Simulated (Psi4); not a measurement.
**Geometry relaxation, with input and output: AlHOF₂ (part 1 of 2)**

The run: geometry relaxation of AlHOF₂, SMILES [OH][Al]([F])[F]. Method and program: M06-2X/def2-SVP, RKS (Psi4 1.11).

The run did not end well. The atoms were displaced at random from an optimised geometry.

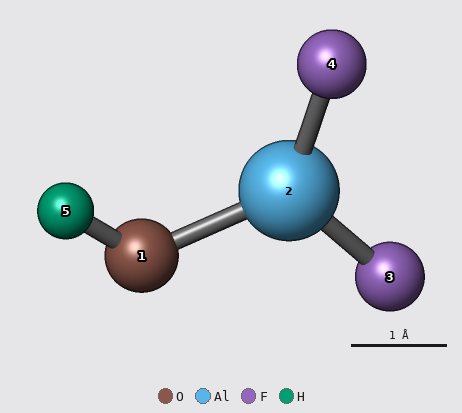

*The starting structure (ball-and-stick view, seen at a tilt; atoms are numbered from 1 in the order of the input). Sticks mark near contacts.*

Bond lengths as drawn: Al–F 1.59 to 1.63 Å, Al–O 1.70 Å and H–O 1.10 Å.

## Outcome

- outcome: stopped at the time limit
- basis functions: 65
- hardware: 1 thread of AMD EPYC (Zen 3), 24 GiB of memory available, shared host
- wall time: 5.4 min
- peak memory: 1.5 GiB

The run was cut off by its time limit, so the output is incomplete.

## Input file (run_ase.py)
```python
import numpy as np
from ase.calculators.psi4 import Psi4
from ase.io import read
from ase.optimize import BFGS

a = read('alf2ho.xyz')
calc = Psi4(atoms=a, method='m06-2x', basis='def2-SVP', memory='1600MB', num_threads=1, charge=0, multiplicity=1, label='calc')
a.calc = calc

opt = BFGS(a)
done = opt.run(fmax=0.02, steps=60)
print('converged:', done)
for s, p in zip(a.symbols, a.positions):
    print(f'{s:2s} {p[0]:12.6f} {p[1]:12.6f} {p[2]:12.6f}')
```

## File alf2ho.xyz
```
5
AlF2HO
O      0.042004     1.200900     0.048693
Al     0.129835    -0.490595     0.140568
F      1.460797    -0.992436     0.846725
F     -0.903165    -1.530709    -0.562854
H     -0.773165     1.672789    -0.511421
```

Command:
```bash
python run_ase.py
```

## What the program printed
```
gradient() will perform analytic gradient computation.

   => Loading Basis Set <=

    Name: DEF2-SVP
    Role: ORBITAL
    Keyword: BASIS

         ---------------------------------------------------------
                                   SCF
                              RKS Reference
                        1 Threads,   1525 MiB Core
         ---------------------------------------------------------

  ==> Geometry <==

    Molecular point group: c1
    Full point group: C1

    Geometry (in Angstrom), charge = 0, multiplicity = 1:

       Center              X                  Y                   Z               Mass
    ------------   -----------------  -----------------  -----------------  -----------------
         O           -0.355649853237     1.658332535350    -0.213859856476    15.994914619570
         AL          -0.005779936491     0.035103171954    -0.003775466426    26.981538530000
         F            1.354216516124    -0.405879701809     0.806827672113    18.998403162730
         F           -0.987399252407    -1.147852555724    -0.585971542887    18.998403162730
         H           -1.115671481730     2.030518065861    -0.668147470760     1.007825032230

  Running in c1 symmetry.

  Rotational constants: A =      0.22266  B =      0.21797  C =      0.11014 [cm^-1]
  Rotational constants: A =   6675.03381  B =   6534.49910  C =   3302.00960 [MHz]
  Nuclear repulsion =  159.879290856133878

  Charge       = 0
  Multiplicity = 1
  Electrons    = 40
  Nalpha       = 20
  Nbeta        = 20

  ==> Algorithm <==

  SCF Algorithm Type is DF.
  DIIS enabled.
  MOM disabled.
  Fractional occupation disabled.
  Guess Type is SAD.
  Energy threshold   = 1.00e-08
  Density threshold  = 1.00e-08
  Integral threshold = 1.00e-12

  ==> Primary Basis <==

  Basis Set: DEF2-SVP
    Blend: DEF2-SVP
    Number of shells: 29
    Number of basis functions: 65
    Number of Cartesian functions: 69
    Spherical Harmonics?: true
    Max angular momentum: 2

  ==> DFT Potential <==

   => LibXC <=

    Version 7.1.2

   => Composite Functional: M06-2X <=

    Deriv               =              1
    GGA                 =           TRUE
    Meta                =           TRUE

    Exchange Hybrid     =           TRUE
    MP2 Hybrid          =          FALSE

   => Exchange Functionals <=

    1.0000   XC_HYB_MGGA_X_M06_2X

   => Exact (HF) Exchange <=

    0.5400               HF

   => Correlation Functionals <=

    1.0000   XC_MGGA_C_M06_2X

   => LibXC Density Thresholds  <==

    XC_MGGA_C_M06_2X:  1.00E-12
    XC_HYB_MGGA_X_M06_2X:  1.00E-15

   => Molecular Quadrature <=

    Radial Scheme          =       TREUTLER
    Pruning Scheme         =           NONE
    Nuclear Scheme         =       TREUTLER

    Blocking Scheme        =         OCTREE
    BS radius alpha        =              1
    Pruning alpha          =              1
    Radial Points          =             75
    Spherical Points       =            302
    Total Points           =         109361
    Total Blocks           =            874
    Max Points             =            256
    Max Functions          =             64
    Weights Tolerance      =       1.00E-15

   => Loading Basis Set <=

    Name: (DEF2-SVP AUX)
    Role: JKFIT
    Keyword: DF_BASIS_SCF

  ==> Integral Setup <==

  DFHelper Memory: AOs need 0.014 GiB; user supplied 0.743 GiB.
  SCF_SUBTYPE=INCORE selected. In-core MEM_DF algorithm will be used.
  Using in-core AOs.

  ==> MemDFJK: Density-Fitted J/K Matrices <==

    J tasked:                   Yes
    K tasked:                   Yes
    wK tasked:                   No
    Memory [MiB]:               760
    Algorithm:                 Core
    Schwarz Cutoff:           1E-12
    Mask sparsity (%):       2.3669
    Fitting Condition:        1E-10

   => Auxiliary Basis Set <=

  Basis Set: (DEF2-SVP AUX)
    Blend: DEF2-UNIVERSAL-JKFIT
    Number of shells: 119
    Number of basis functions: 377
    Number of Cartesian functions: 454
    Spherical Harmonics?: true
    Max angular momentum: 4

  Cached 100.0% of DFT collocation blocks in 0.375 [GiB].

  Minimum eigenvalue in the overlap matrix is 2.6251358153E-02.
  Reciprocal condition number of the overlap matrix is 6.7777548927E-03.
    Using symmetric orthogonalization.

  ==> Pre-Iterations <==

  SCF Guess: Superposition of Atomic Densities via on-the-fly atomic UHF (no occupation information).

   -------------------------
    Irrep   Nso     Nmo
   -------------------------
     A         65      65
   -------------------------
    Total      65      65
   -------------------------

  ==> Iterations <==

                           Total Energy        Delta E     RMS |[F,P]|

   @DF-RKS iter SAD:  -516.65181050545664   -5.16652e+02   0.00000e+00
   @DF-RKS iter   1:  -517.50403927767331   -8.52229e-01   1.23017e-02 DIIS/ADIIS
   @DF-RKS iter   2:  -517.41152581084509    9.25135e-02   1.49176e-02 DIIS/ADIIS
   @DF-RKS iter   3:  -517.73694667879499   -3.25421e-01   6.95994e-04 DIIS/ADIIS
   @DF-RKS iter   4:  -517.73756698966565   -6.20311e-04   4.06797e-04 DIIS/ADIIS
   @DF-RKS iter   5:  -517.73780751511254   -2.40525e-04   7.46235e-05 DIIS
   @DF-RKS iter   6:  -517.73781731166139   -9.79655e-06   1.41900e-05 DIIS
   @DF-RKS iter   7:  -517.73781767719970   -3.65538e-07   1.83780e-06 DIIS
   @DF-RKS iter   8:  -517.73781768661206   -9.41236e-09   1.49245e-06 DIIS
   @DF-RKS iter   9:  -517.73781768977415   -3.16209e-09   1.85169e-07 DIIS
   @DF-RKS iter  10:  -517.73781768987419   -1.00044e-10   1.92969e-08 DIIS
```

## Standard output
```
Step     Time          Energy          fmax
BFGS:    0 19:16:30   -14087.870357        4.900796
BFGS:    1 19:16:36   -14088.321136        1.065808
BFGS:    2 19:16:42   -14088.336283        0.357902
BFGS:    3 19:16:47   -14088.344632        0.330661
BFGS:    4 19:16:53   -14088.353495        0.324305
BFGS:    5 19:16:59   -14088.355145        0.204434
BFGS:    6 19:17:05   -14088.358127        0.145315
BFGS:    7 19:17:10   -14088.362308        0.085524
BFGS:    8 19:17:16   -14088.362328        0.060985
BFGS:    9 19:17:22   -14088.363092        0.087988
BFGS:   10 19:17:28   -14088.363595        0.077643
BFGS:   11 19:17:33   -14088.363727        0.041186
BFGS:   12 19:17:39   -14088.363725        0.036129
BFGS:   13 19:17:45   -14088.363719        0.061083
BFGS:   14 19:17:50   -14088.363731        0.093321
BFGS:   15 19:17:56   -14088.363722        0.098928
BFGS:   16 19:18:02   -14088.363604        0.064146
BFGS:   17 19:18:08   -14088.363559        0.044595
BFGS:   18 19:18:14   -14088.363693        0.041294
BFGS:   19 19:18:19   -14088.363921        0.060304
BFGS:   20 19:18:25   -14088.363998        0.075586
BFGS:   21 19:18:31   -14088.363438        0.068798
BFGS:   22 19:18:37   -14088.362774        0.071335
BFGS:   23 19:18:43   -14088.362001        0.099722
BFGS:   24 19:18:49   -14088.361253        0.125303
BFGS:   25 19:18:55   -14088.359953        0.209650
BFGS:   26 19:19:00   -14088.357552        0.313134
BFGS:   27 19:19:06   -14088.352926        0.410530
BFGS:   28 19:19:12   -14088.350236        0.560027
BFGS:   29 19:19:18   -14088.352965        0.272870
BFGS:   30 19:19:24   -14088.350484        0.680133
BFGS:   31 19:19:30   -14088.357634        0.138526
BFGS:   32 19:19:35   -14088.359511        0.185678
BFGS:   33 19:19:41   -14088.359848        0.344162
BFGS:   34 19:19:47   -14088.363485        0.136228
BFGS:   35 19:19:53   -14088.346602        0.840471
BFGS:   36 19:19:59   -14088.360522        0.328196
BFGS:   37 19:20:05   -14088.360944        0.104273
BFGS:   38 19:20:10   -14088.360900        0.046816
BFGS:   39 19:20:16   -14088.349950        0.828674
BFGS:   40 19:20:22   -14088.360990        0.044715
BFGS:   41 19:20:28   -14088.361369        0.043636
BFGS:   42 19:20:34   -14088.363856        0.150629
BFGS:   43 19:20:40   -14088.363729        0.025518
BFGS:   44 19:20:45   -14088.363653        0.031065
BFGS:   45 19:20:51   -14088.359907        0.169930
BFGS:   46 19:20:57   -14088.363031        0.051933
BFGS:   47 19:21:03   -14088.363009        0.048135
BFGS:   48 19:21:09   -14088.363103        0.088211
BFGS:   49 19:21:15   -14088.363367        0.114814
BFGS:   50 19:21:21   -14088.357392        0.677260
BFGS:   51 19:21:26   -14088.362958        0.236478
BFGS:   52 19:21:32   -14088.363969        0.054445
BFGS:   53 19:21:38   -14088.363640        0.078476
BFGS:   54 19:21:44   -14088.356471        0.465593
```

## Trajectory as extended XYZ (Å, eV, eV/Å), 39 of the 55 frames kept, from step=0 to step=54
```
5
Properties=species:S:1:pos:R:3:forces:R:3 step=0 energy=-14087.87047
O     0.0420    1.2009    0.0487   -3.8517   1.7323  -2.4863
Al    0.1298   -0.4906    0.1406   -0.8829   1.6804  -0.8335
F     1.4608   -0.9924    0.8467    1.6986  -0.9931   1.0610
F    -0.9032   -1.5307   -0.5629   -0.4617  -0.3976  -0.1554
H    -0.7732    1.6728   -0.5114    3.5177  -2.0528   2.4502
5
Properties=species:S:1:pos:R:3:forces:R:3 step=1 energy=-14088.32125
O    -0.0028    1.2179    0.0206   -0.1552  -0.7904   0.0309
Al    0.1274   -0.4744    0.1361    0.5649   0.9011  -0.0694
F     1.4952   -1.0144    0.8693   -0.1281  -0.1617   0.0696
F    -0.8996   -1.5442   -0.5577   -0.2131  -0.0895   0.0019
H    -0.7127    1.6357   -0.4690   -0.0759   0.1357  -0.0198
5
Properties=species:S:1:pos:R:3:forces:R:3 step=3 energy=-14088.34475
O    -0.0134    1.2018    0.0193   -0.1494  -0.0123  -0.0204
Al    0.1391   -0.4605    0.1314    0.1817  -0.1955  -0.1953
F     1.4910   -1.0216    0.8729   -0.0072  -0.1444   0.0955
F    -0.9031   -1.5431   -0.5538    0.1289   0.2323   0.1761
H    -0.7136    1.6373   -0.4668   -0.0791   0.1498  -0.0218
5
Properties=species:S:1:pos:R:3:forces:R:3 step=4 energy=-14088.35361
O    -0.0333    1.1914    0.0174   -0.0992   0.2998  -0.0737
Al    0.1551   -0.4588    0.1172    0.1558  -0.1267   0.0115
F     1.4839   -1.0326    0.8813    0.0846  -0.1022   0.0922
F    -0.9016   -1.5265   -0.5403   -0.1396  -0.1513  -0.0647
H    -0.7218    1.6494   -0.4658   -0.0351   0.0781   0.0163
5
Properties=species:S:1:pos:R:3:forces:R:3 step=6 energy=-14088.35824
O    -0.0440    1.1982    0.0148    0.0462  -0.0240  -0.0194
Al    0.1656   -0.4587    0.1111   -0.0829   0.0339  -0.0237
F     1.4848   -1.0406    0.8894    0.0734  -0.1155   0.0488
F    -0.9078   -1.5248   -0.5375    0.0296   0.0414   0.0039
H    -0.7297    1.6609   -0.4659   -0.0781   0.0632  -0.0170
5
Properties=species:S:1:pos:R:3:forces:R:3 step=7 energy=-14088.36242
O    -0.0495    1.1995    0.0130    0.0530  -0.0319  -0.0369
Al    0.1698   -0.4575    0.1072   -0.0466   0.0313   0.0551
F     1.4856   -1.0469    0.8941   -0.0088  -0.0360  -0.0237
F    -0.9096   -1.5218   -0.5352    0.0663   0.0540  -0.0021
H    -0.7345    1.6674   -0.4658   -0.0347   0.0157   0.0099
5
Properties=species:S:1:pos:R:3:forces:R:3 step=9 energy=-14088.36321
O    -0.0460    1.1992    0.0096   -0.0210   0.0625  -0.0583
Al    0.1660   -0.4565    0.1120    0.0599   0.0067   0.0522
F     1.4849   -1.0497    0.8918   -0.0280  -0.0195  -0.0092
F    -0.9065   -1.5201   -0.5368   -0.0073   0.0029  -0.0152
H    -0.7361    1.6667   -0.4648    0.0196  -0.0156   0.0437
5
Properties=species:S:1:pos:R:3:forces:R:3 step=10 energy=-14088.36371
O    -0.0453    1.1997    0.0062   -0.0141   0.0657  -0.0389
Al    0.1653   -0.4555    0.1149    0.0667   0.0042   0.0247
F     1.4840   -1.0532    0.8912   -0.0199   0.0019   0.0077
F    -0.9051   -1.5185   -0.5376   -0.0179  -0.0136  -0.0065
H    -0.7383    1.6674   -0.4636    0.0193  -0.0169   0.0395
5
Properties=species:S:1:pos:R:3:forces:R:3 step=11 energy=-14088.36384
O    -0.0454    1.2006    0.0033    0.0142   0.0367  -0.0123
Al    0.1658   -0.4547    0.1166    0.0366   0.0086  -0.0073
F     1.4830   -1.0563    0.8915   -0.0059   0.0188   0.0206
F    -0.9046   -1.5174   -0.5378   -0.0036  -0.0110   0.0092
H    -0.7405    1.6683   -0.4625    0.0040  -0.0098   0.0259
5
Properties=species:S:1:pos:R:3:forces:R:3 step=13 energy=-14088.36383
O    -0.0452    1.2023   -0.0002    0.0551  -0.0201   0.0171
Al    0.1674   -0.4538    0.1166   -0.0228   0.0160  -0.0361
F     1.4811   -1.0591    0.8935    0.0138   0.0297   0.0273
F    -0.9048   -1.5172   -0.5371    0.0279   0.0146   0.0255
H    -0.7443    1.6685   -0.4601   -0.0210   0.0046   0.0048
5
Properties=species:S:1:pos:R:3:forces:R:3 step=14 energy=-14088.36385
O    -0.0438    1.2037   -0.0039    0.0706  -0.0534   0.0295
Al    0.1686   -0.4530    0.1158   -0.0561   0.0171  -0.0444
F     1.4785   -1.0611    0.8962    0.0269   0.0344   0.0275
F    -0.9050   -1.5175   -0.5357    0.0416   0.0369   0.0288
H    -0.7486    1.6675   -0.4569   -0.0302   0.0121  -0.0062
5
Properties=species:S:1:pos:R:3:forces:R:3 step=16 energy=-14088.36372
O    -0.0360    1.2061   -0.0140    0.0317  -0.0529   0.0177
Al    0.1695   -0.4514    0.1127   -0.0433   0.0003  -0.0106
F     1.4709   -1.0635    0.9044    0.0393   0.0316   0.0156
F    -0.9046   -1.5190   -0.5316    0.0138   0.0580   0.0012
H    -0.7604    1.6607   -0.4463   -0.0058   0.0137  -0.0064
5
Properties=species:S:1:pos:R:3:forces:R:3 step=17 energy=-14088.36367
O    -0.0337    1.2054   -0.0150    0.0069  -0.0220   0.0059
Al    0.1688   -0.4518    0.1120   -0.0025  -0.0075   0.0150
F     1.4701   -1.0620    0.9057    0.0323   0.0224   0.0097
F    -0.9047   -1.5192   -0.5312   -0.0123   0.0403  -0.0147
H    -0.7614    1.6580   -0.4443    0.0046   0.0147  -0.0028
5
Properties=species:S:1:pos:R:3:forces:R:3 step=18 energy=-14088.36381
O    -0.0327    1.2042   -0.0147   -0.0128   0.0088  -0.0048
Al    0.1681   -0.4526    0.1119    0.0270  -0.0100   0.0296
F     1.4706   -1.0602    0.9059    0.0250   0.0157   0.0066
F    -0.9051   -1.5188   -0.5316   -0.0254   0.0211  -0.0211
H    -0.7608    1.6567   -0.4441    0.0155   0.0110   0.0035
```
